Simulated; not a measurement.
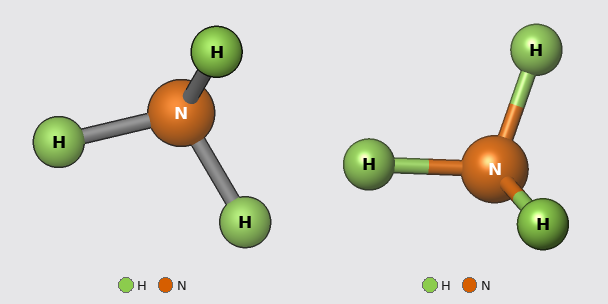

Two views of one molecule.

Description:

The molecule is NH3. This geometry has C3v symmetry. Coordination: 1 N trigonal pyramidal.

The parts below concern this one geometry. Atoms keep their numbers from picture to picture. Computed geometry: PBE0-D4/def2-TZVP optimisation.

## Electronic properties

Method: RKS PBE0-D4/def2-TZVPP.

> Estimate the HOMO energy (Kohn–Sham orbital).

−7.58 eV.

> Estimate the LUMO energy (Kohn–Sham orbital).

1.03 eV.

## Charges

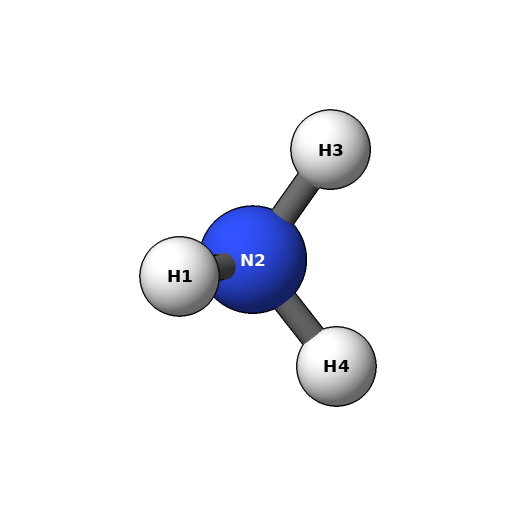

The questions are on Mulliken charges. Method: RKS PBE0-D4/def2-TZVP.

Give the Mulliken charges atom by atom.

```csv
atom,value (e)
H1,0.23
N2,−0.70
H3,0.23
H4,0.23
```

## Thermal motion

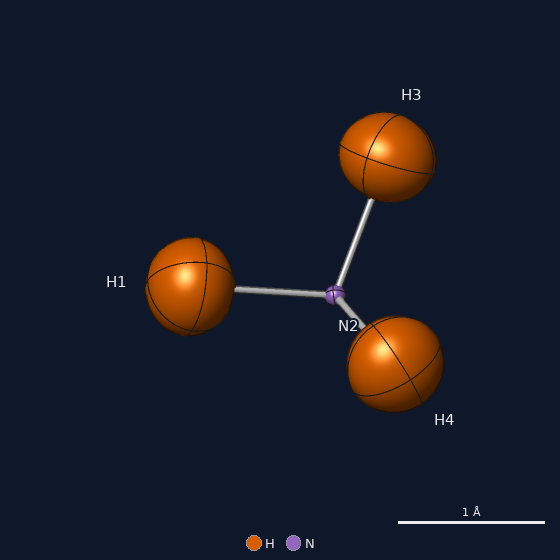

Displacement ellipsoids at the 50 % level, enlarged 3 times, from the internal vibrations of the free molecule (harmonic, no overall translation or rotation; no half-axis is drawn under 0.075 Å). Vibrations computed with RKS PBE0-D4/def2-TZVP. Temperature: 298 K.

> Which atom has the largest mean-square displacement?

H1, H3, H4, with U_eq = 0.0051 Å².

Give the displacement parameters, one line for each set of equivalent atoms.

| atom | U_eq (Å²) | rms amplitudes (Å) |
| --- | --- | --- |
| H1, H3, H4 | 0.0051 | 0.066, 0.074, 0.074 |
| N2 | 0.00011 | 0.008, 0.008, 0.014 |

Mulliken values depend strongly on the basis set and can even reverse the polarity of a bond.

Wall-clock times with 4 atoms in the input: PBE0-D4/def2-TZVPP, 0.66 s; PBE0-D4/def2-TZVP relaxation, 1.8 s; PBE0-D4/def2-TZVP vibrational analysis, 4 s. They ran on 4 threads of AMD EPYC. Launch command: `dft run in.yaml --threads 4 --pin off --events-out ev --progress --plain --max-ram 9574MiB`. Each time covers all that its run computed. The hosts were shared with other jobs. The program was a development build.
